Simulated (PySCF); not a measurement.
## C3H7GeN3O: NMR shielding calculation

- system: C3H7GeN3O, SMILES COc1ncn[n]1[GeH3]
- method: GIAO BP86/pcSseg-1 NMR shielding, non-relativistic, gas phase (PySCF 2.14.0)

The geometry comes from this level: B3LYP-D3(BJ)/def2-SVP. Figures and captions count atoms from 1; the log counts them from 0 in places.

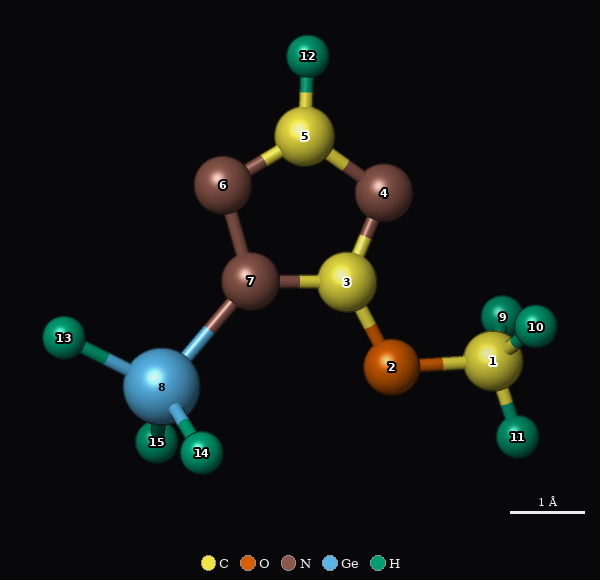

Figure 1. The structure (ball-and-stick view, seen at a tilt; atoms are numbered from 1 in the order of the input). Sticks mark near contacts. Bond lengths as drawn: C–H 1.09 to 1.10 Å, C–N 1.31 to 1.37 Å, C–O 1.33 to 1.43 Å, Ge–H 1.53 to 1.54 Å, Ge–N 1.88 Å and N–N 1.38 Å.

Input file:
```
{"job": {"kind": "nmr", "xc": "BP86", "basis": "pcSseg-1", "pop": false}, "charge": 0, "multiplicity": 1}
C      2.502920    -0.371504    -0.043547
O      1.112225    -0.680077    -0.101658
C      0.280693     0.347282     0.054347
N      0.574080     1.612311     0.257256
C     -0.667682     2.183348     0.339158
N     -1.679637     1.352818     0.200064
N     -1.059768     0.139445     0.011418
Ge    -2.034259    -1.452128    -0.244098
H      2.775110     0.345773    -0.832811
H      2.762951     0.067747     0.931564
H      3.032966    -1.320417    -0.189497
H     -0.818861     3.249657     0.507366
H     -3.501068    -1.021239    -0.213187
H     -1.669828    -2.406648     0.902742
H     -1.614257    -2.038378    -1.601028
```

The first line tells a small driver script what to run in PySCF; the rest is the geometry in Å.

Launch command:
```bash
OMP_NUM_THREADS=1 python <driver script> task.json out
```

Output:
```
coarse grid: 60800 points
cycle   1  E = -2434.8806874929  dE =  5.397e-01  |g| = 1.261e+00  |ddm| = 3.743e+00
cycle   2  E = -2434.5882099640  dE =  2.925e-01  |g| = 1.790e+00  |ddm| = 1.748e+00
cycle   3  E = -2434.9962605899  dE = -4.081e-01  |g| = 4.149e-01  |ddm| = 1.335e+00
cycle   4  E = -2435.0255161230  dE = -2.926e-02  |g| = 1.786e-01  |ddm| = 3.712e-01
cycle   5  E = -2435.0305125009  dE = -4.996e-03  |g| = 8.188e-02  |ddm| = 1.646e-01
cycle   6  E = -2435.0318038716  dE = -1.291e-03  |g| = 2.132e-02  |ddm| = 6.696e-02
cycle   7  E = -2435.0318906849  dE = -8.681e-05  |g| = 9.156e-03  |ddm| = 2.087e-02
cycle   8  E = -2435.0319063287  dE = -1.564e-05  |g| = 1.364e-03  |ddm| = 6.853e-03
cycle   9  E = -2435.0319067430  dE = -4.143e-07  |g| = 7.507e-04  |ddm| = 1.746e-03
final grid: 128456 points
cycle  10  E = -2435.0318866716  dE =  5.118e-07  |g| = 1.808e-03  |ddm| = 3.093e-03
cycle  11  E = -2435.0318830555  dE =  3.616e-06  |g| = 4.457e-03  |ddm| = 4.854e-03
cycle  12  E = -2435.0318874008  dE = -4.345e-06  |g| = 2.939e-04  |ddm| = 3.435e-03
cycle  13  E = -2435.0318874180  dE = -1.721e-08  |g| = 4.158e-05  |ddm| = 1.909e-04
cycle  14  E = -2435.0318874183  dE = -3.033e-10  |g| = 1.675e-05  |ddm| = 3.838e-05
```

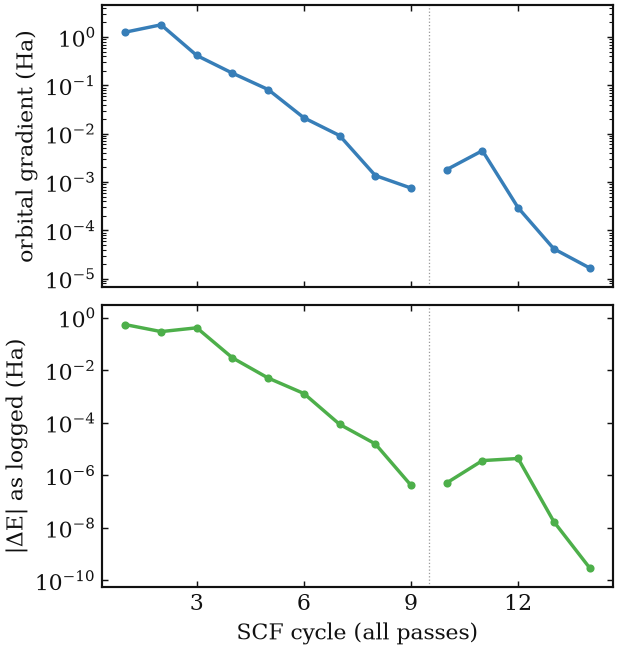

Figure 2. Convergence of the self-consistent field: orbital gradient and size of the energy change against the SCF cycle. The dotted line marks the change from a coarse to the final integration grid. The first 9 cycles use a coarse grid, the final grid takes over at cycle 10, and the field converges after 14 cycles in all.

```
converged SCF energy = -2435.0318874183

GIAO shielding tensors (ppm)
atom      isotropic    diamagn.    paramagn.     s11        s22        s33       span
  0 C      119.970     243.963    -123.993     91.173     94.406    174.332     83.159
  1 O      229.411     401.231    -171.820    125.966    279.783    282.485    156.519
  2 C       10.688     251.936    -241.248    -42.023     20.026     54.061     96.084
  3 N       13.638     335.163    -321.525   -133.487    -39.016    213.418    346.905
  4 C       26.527     254.226    -227.700    -55.015     39.127     95.467    150.482
  5 N      -71.167     324.758    -395.925   -258.233    -59.586    104.319    362.551
  6 N       61.283     335.280    -273.996    -13.404     86.477    110.776    124.180
  7 Ge    1418.953    2756.445   -1337.492   1334.842   1363.733   1558.285    223.443
  8 H       27.144      28.630      -1.486     23.771     24.417     33.244      9.473
  9 H       27.142      28.637      -1.495     23.764     24.421     33.240      9.476
 10 H       27.335      28.229      -0.894     23.185     25.757     33.063      9.878
 11 H       23.925      29.364      -5.439     21.072     24.803     25.902      4.830
 12 H       25.807      27.805      -1.998     18.732     22.222     36.468     17.737
 13 H       25.959      28.713      -2.754     19.495     22.224     36.159     16.664
 14 H       25.945      28.720      -2.775     19.453     22.281     36.101     16.648
```

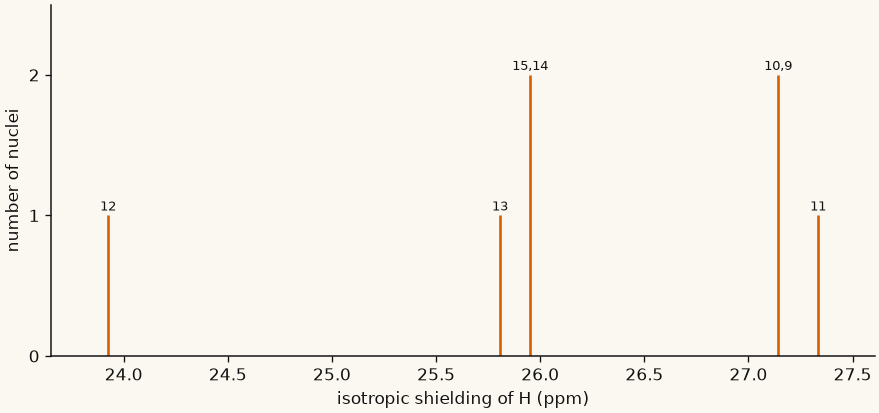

Figure 3. Isotropic shieldings of the hydrogen nuclei in this fixed geometry, labelled by atom number; shielding grows to the right, so chemical shift grows to the left. The least shielded is H12 (23.9 ppm), the most shielded H11 (27.3 ppm).

Key numbers:

- outcome: converged
- total energy: −2435.031887 hartree
- HOMO: −5.79 eV
- LUMO: −0.61 eV
- dipole moment: 2.76 D
- isotropic shielding, C: 10.7 to 120.0 ppm
- isotropic shielding, O: 229.4 ppm
- isotropic shielding, N: −71.2 to 61.3 ppm
- isotropic shielding, Ge: 1419.0 ppm
- isotropic shielding, H: 23.9 to 27.3 ppm
- hardware: 1 CPU thread, shared host
- wall time: 60 s
- peak memory: 0.79 GiB

Remarks:

Spin–orbit coupling is left out, which matters for the heavy atoms.

Hardware used: one thread of Arm Neoverse N1. The machine was shared with other jobs.
